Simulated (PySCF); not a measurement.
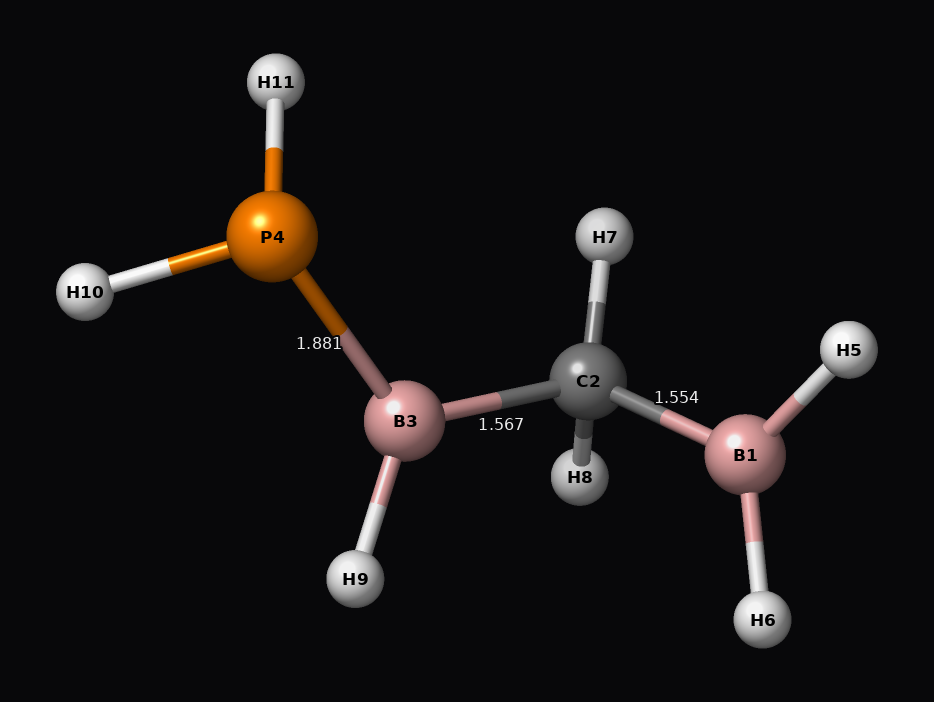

Bond lengths are marked in Å; every bond is drawn as one stick. The computed structure is the end point of a PBE0-D3(BJ)/def2-SVP optimisation. No frequency run is at hand to confirm it as a minimum.

**Which of the marked bonds are single, double, triple or aromatic?**

B1–C2 single; C2–B3 single; B3–P4 single.

**Give the structure as SMILES.**

BCBP

The PBE0-D3(BJ)/def2-SVP geometry optimisation behind this (11 atoms in its input) needed 25 s of wall time on one thread of Arm Neoverse V2, with a peak memory of 0.39 GiB. The host was shared with other jobs.
